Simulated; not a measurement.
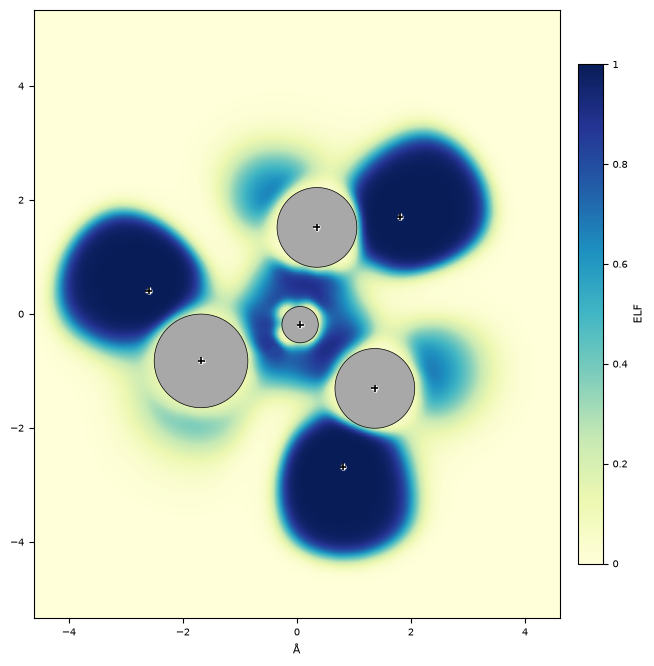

The electron localisation function on a plane through atoms (crosses mark nuclei in the plane; grey discs cover the cores).

Level of theory: RKS PBE0-D4/def2-TZVPP.

Candidates:
A. CH11GeNSi2 (SMILES C[SiH2][N]([SiH3])[GeH3])
B. C4H5F3 (SMILES FC1CC(F)(F)C1)
C. H6InNOSi (SMILES [OH][InH][NH][SiH3])

### Which candidate gave the map?

Candidate A: CH11GeNSi2 on the plane of atoms N3, Ge5 and H15, which holds Si, N, Ge and H. Si–N (1.73 Å): the ELF peaks at about 0.90 between the atoms; a shared but strongly polarised pair. Ge–N (1.85 Å): the ELF peaks at about 0.85 in the valence shell of N, 0.6 Å from its nucleus, and is about 0.50 at the midpoint.

Time and hardware: 3 timed runs behind this (PBE0-D4/def2-TZVPP single point) took 3 to 6.5 s of wall time each, on 4 threads of various Arm Neoverse and Intel Xeon processors. Shared hosts; development build.
